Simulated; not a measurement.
# Run report: MoSi2, single-point calculation

System: MoSi2 (Fd-3m, 6 atoms in the cell).
Method: DFT r2SCAN, scalar-relativistic, plane waves, PAW, no spin polarisation.

The structure was made by swapping elements on the sites of another compound; it need not be a known phase. It belongs to a series of runs on one base structure; here: beta-cristobalite type (Fd-3m, No. 227).

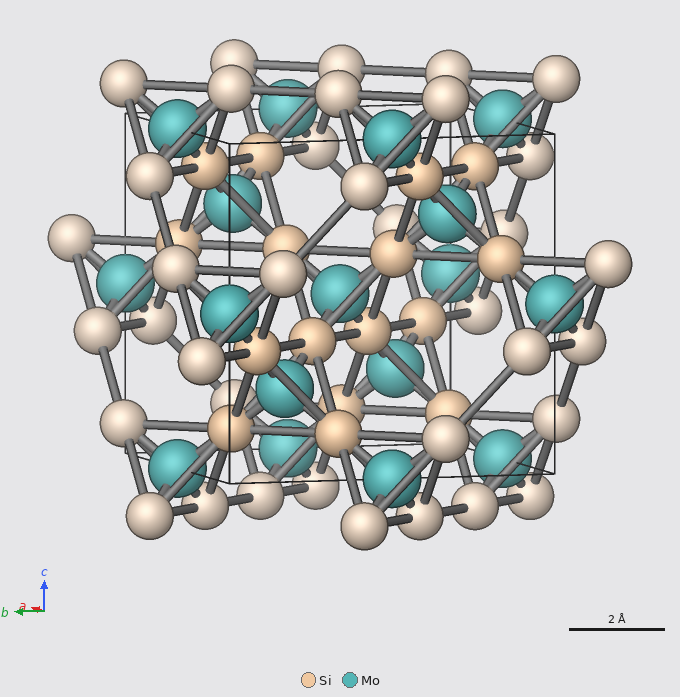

The input geometry (ball-and-stick view of the cell 4 times as large as that of the calculation, set on its symmetry axes, seen at an oblique angle; neighbours outside the cell are drawn fainter).

Input:
```yaml
crystal:
  lattice:
    - [0.0, 3.5935038102, 3.5935038102]
    - [3.5935038102, 0.0, 3.5935038102]
    - [3.5935038102, 3.5935038102, 0.0]
  atoms:
    - { symbol: Si, position: [0.625, 0.625, 0.625] }
    - { symbol: Si, position: [0.125, 0.625, 0.625] }
    - { symbol: Si, position: [0.625, 0.625, 0.125] }
    - { symbol: Si, position: [0.625, 0.125, 0.625] }
    - { symbol: Mo, position: [0.5, 0.5, 0.5] }
    - { symbol: Mo, position: [0.75, 0.75, 0.75] }
basis:
  ecutwfc: 500
kpoints:
  mp_grid: { grid: [4, 4, 4] }
hamiltonian:
  xc: r2scan
scf:
  occupations: { method: gaussian, width: 0.1 }
  lower_state_search: "off"
output:
  forces: true
  stress: true
  eigenvalues: true
```

Run on 1 thread of Arm Neoverse V1, 24 GiB of memory available, shared host.

Launch command:
```bash
dft run input.yaml --threads 1 --pin off --max-ram 3072MiB --backend cpu --events-out ev --progress --plain --runs-dir out
```

Output:
```
Engine: dft, aarch64-unknown-linux-gnu
Pseudopotentials: kind: paw
Pseudopotential: Si, paw, valence charge 4, recommended cutoff 500 eV (meta_gga), Si.paw
Pseudopotential: Mo, paw, valence charge 14, recommended cutoff 500 eV (meta_gga), Mo.paw
Functional definition: r2SCAN
  parameter k0 = 0.174
  parameter k1 = 0.065
  parameter a1 = 4.9479
  exchange = r2scan_x(k0 = k0, k1 = k1, a1 = a1)
  correlation = r2scan_c
Crystal: 6 atoms, lattice volume = 92.808 Å³
Basis set: ecut = 500 eV, 2397 PW (Γ), exchange–correlation on 160×160×160 points (64 copies of the dense FFT grid, shifted against one another)
Bands: 28, of which v1, the nominal top of the filled ones, is band 22 counted from 1 (21 counted from 0)
Symmetry: 48 space group operations
Space group: Fd-3m (ITA 227), of the structure as read, at distance tolerance 4.5e-5 Å
k-points: 8 of 64
Non-local potential: Si, projectors of the file, l = 0: 2, l = 1: 2, l = 2: 2
Non-local potential: Mo, projectors of the file, l = 0: 3, l = 1: 2, l = 2: 2, l = 3: 1
PAW form: soft (Blöchl's): semilocal exchange-correlation on the pseudo side does not see the compensation charge
PAW frozen core: Si, regenerated for the run's functional (the file was generated under x = pbe(κ = 0.804, μ = 0.2195149727645171), c = pbe(β = 0.06672455060314922))
PAW frozen core: Mo, regenerated for the run's functional (the file was generated under x = pbe(κ = 0.804, μ = 0.2195149727645171), c = pbe(β = 0.06672455060314922))
PAW one-centre angular grid: Si, 302 points (default); XC on 160 Gauss nodes
PAW one-centre angular grid: Mo, 590 points (default); XC on 160 Gauss nodes
Initial density: superposition of atomic densities (neutral atoms: chi_scale 0, normalization atom), corrected by the library's trained network
Initial wavefunctions: pseudopotential atomic-orbital guess
Functional: x = r2scan, c = r2scan; τ floored in thin density (d = 2e-4 eV/Å³)
SCF iter   1: F=-12405.307597 eV  HF=-12405.258041 eV  |F-HF|=4.96e-2  |Δ(HF+E_count)|=         —  Δρ=6.61e-2  dr2=2.01e0  dr2_τ=2.80e0  ethr=1.77e-3  ⟨swp⟩=8.8  Hψ=1428  notcnv=0
preconditioner: auto → none  [insulator: Δε(μ)=2.567 eV  Ē_g=10.341 eV  σ=0.100 eV  W_gap=1.00  n_scr=14 (ndim 8)  ℏωp=20.4 eV  f_vac=0.177  D(μ)=0.00/eV (n_scr^D=0)  ε∞_Penn≈4.9]
SCF iter   2: F=-12405.714068 eV  HF=-12405.771474 eV  |F-HF|=5.74e-2  |Δ(HF+E_count)|=   5.13e-1  Δρ=3.19e-2  dr2=4.52e-1  dr2_τ=1.18e-1  ethr=1.77e-3  ⟨swp⟩=3.0  Hψ=546  notcnv=0  defer=15
SCF iter   3: F=-12405.808252 eV  HF=-12405.831870 eV  |F-HF|=2.36e-2  |Δ(HF+E_count)|=   6.04e-2  Δρ=1.54e-2  dr2=1.10e-1  dr2_τ=2.11e-2  ethr=1.03e-3  ⟨swp⟩=3.0  Hψ=417  notcnv=0  defer=15
SCF iter   4: F=-12405.849274 eV  HF=-12405.848633 eV  |F-HF|=6.41e-4  |Δ(HF+E_count)|=   1.68e-2  Δρ=1.33e-3  dr2=8.08e-4  dr2_τ=2.31e-4  ethr=2.51e-4  ⟨swp⟩=2.0  Hψ=444  notcnv=0  defer=16
SCF iter   5: F=-12405.849785 eV  HF=-12405.849740 eV  |F-HF|=4.57e-5  |Δ(HF+E_count)|=   1.11e-3  Δρ=3.66e-4  dr2=3.24e-5  dr2_τ=3.59e-5  ethr=1.84e-6  ⟨swp⟩=2.0  Hψ=436  notcnv=0  defer=16
SCF iter   6: F=-12405.849795 eV  HF=-12405.849794 eV  |F-HF|=8.34e-7  |Δ(HF+E_count)|=   5.49e-5  Δρ=7.22e-5  dr2=1.40e-6  dr2_τ=1.41e-7  ethr=7.37e-8  ⟨swp⟩=2.0  Hψ=384  notcnv=0  defer=16
SCF iter   7: F=-12405.849796 eV  HF=-12405.849796 eV  |F-HF|=2.68e-9  |Δ(HF+E_count)|=   1.12e-6  Δρ=4.29e-6  dr2=8.90e-9  dr2_τ=1.85e-9  ethr=2.27e-10  ⟨swp⟩=14.0  Hψ=1448  notcnv=0
SCF 1 converged in 7 iterations: F = -12405.849796 eV  dr2 = 8.90e-9
  greatest PAW one-centre occupation: 1.061 electrons in one spin orbital (limit 2), on the Mo atom at site 5 (counted from 0), in its partial waves of l = 1
SCF converged after 7 iterations
Free energy (F): -12405.849796 eV
Harris-Foulkes:  -12405.849796 eV  (|F-HF|=2.68e-9)
Internal energy: -12405.849796 eV  (E = F + TS)
E sigma→0 (E₀):  -12405.849796 eV
Fermi energy:    12.743717 eV
--- Per-component energies (eV) ---
  E_band       = -357.660764
  E_kinetic    = 1244.283601
  E_local      = -4691.457411  (includes V_loc(G=0)·N_el)
  E_nonlocal   = 508.957907
  E_hartree    = 1838.405741
  E_xc         = -612.087429
  E_vxc        = -784.237554  (∫ρ·V_xc dr)
  E_paw        = -8560.390919  (= ΣΔE_a)
  E_vpaw       = -361.073191  (= ΣTr[D̂ρ^β])
  E_aug_tail   = 0.000034  (compensation charges beyond the density's cutoff)
  E_vtau       = 49.057144  (kinetic-family band-sum trace: ∫τ·v_τ [+ j·A + Jᵃ·Aᵃ] dr)
  E_ewald      = -2132.813179
  E_core_change = -0.748139  (= ΣΔE_core)
  E_smearing   = -0.000000  (= −TS)
  E_closure    = -0.000000  (closes the sum)
  Σ components = -12405.849796   (vs F -12405.849796, Δ=0.00e0)
--- Forces (eV/Å), atoms counted from 1 ---
  atom   1  Si     0.00000000    -0.00000000    -0.00000000
  atom   2  Si     0.00000000    -0.00000000     0.00000000
  atom   3  Si     0.00000000    -0.00000000    -0.00000000
  atom   4  Si     0.00000000     0.00000000     0.00000000
  atom   5  Mo    -0.00000000    -0.00000000    -0.00000000
  atom   6  Mo     0.00000000    -0.00000000     0.00000000
  max |Σ_I F_I| component: 4.63e-17 eV/Å
--- Stress (GPa, compression-positive) ---
      298.059474       0.000000       0.000000
        0.000000     298.059474      -0.000000
       -0.000000       0.000000     298.059474
  P = ⅓ Tr σ = 298.0595 GPa (2980.595 kbar)
--- Band table (eV; the first three rows and the last of 8) ---
  k-point 0: bands = ["-51.9779", "-51.4551", "-26.8288", "-26.8288", "-26.8288", "-26.1500", "-26.1500", "-26.1500", "1.5615", "3.6361", "3.6361", "5.5682", "5.5682", "5.5682", "5.5856", "5.5856", "5.5856", "6.5935", "6.5935", "11.3913", "11.3913", "11.3913", "14.1862", "14.4133", "14.4133", "14.4133", "17.2394", "17.2394"]
  k-point 1: bands = ["-51.9243", "-51.5110", "-26.8254", "-26.8254", "-26.7531", "-26.2253", "-26.1536", "-26.1536", "2.0999", "3.7327", "3.7327", "5.1994", "5.2734", "5.2734", "5.6666", "5.8334", "5.8334", "6.7471", "6.7471", "8.9713", "10.4846", "10.4846", "14.1751", "14.9626", "14.9626", "16.4516", "17.2223", "17.2223"]
  k-point 2: bands = ["-51.8495", "-51.5881", "-26.8219", "-26.8219", "-26.6445", "-26.3336", "-26.1574", "-26.1574", "2.9258", "3.8662", "3.8662", "4.8646", "4.9952", "4.9952", "5.4795", "6.1277", "6.1277", "6.8359", "6.8359", "7.4662", "9.7684", "9.7684", "14.0972", "15.2165", "15.2165", "16.0256", "17.4474", "17.4474"]
  k-point 7: bands = ["-51.7196", "-51.7196", "-26.8154", "-26.8154", "-26.4880", "-26.4880", "-26.1651", "-26.1651", "3.9172", "3.9172", "4.2540", "4.2540", "4.6005", "4.6005", "5.7943", "5.7943", "6.9572", "6.9572", "7.4005", "7.4005", "8.0333", "8.0333", "15.1561", "15.1561", "16.2101", "16.2101", "17.7428", "17.7428"]
```

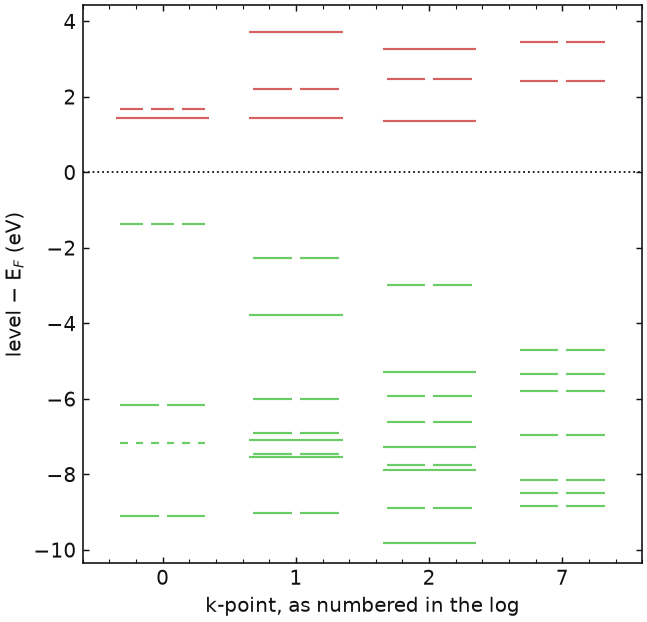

Kohn–Sham levels near the Fermi level (dotted) at the few k-points that the log prints; levels within 0.02 eV of each other stand side by side. Among these points the highest filled and lowest empty levels are 2.71 eV apart, which is the gap on the mesh.

Results in brief:

| quantity | value |
| --- | --- |
| outcome | converged |
| space group (tolerance 0.01 Å) | Fd-3m (227) |
| electrons treated | 44 |
| free energy | −12405.8498 eV |
| Fermi energy | 12.744 eV |
| gap on the k-point mesh | 2.71 eV |
| pressure | 298.06 GPa |
| largest force (length of the vector) | under 0.001 eV/Å |
| wall time | 6.1 s |
| peak memory | 0.6 GiB |

Remarks:

The cell is under a pressure of 298 GPa at this level, so it is not at its equilibrium volume.
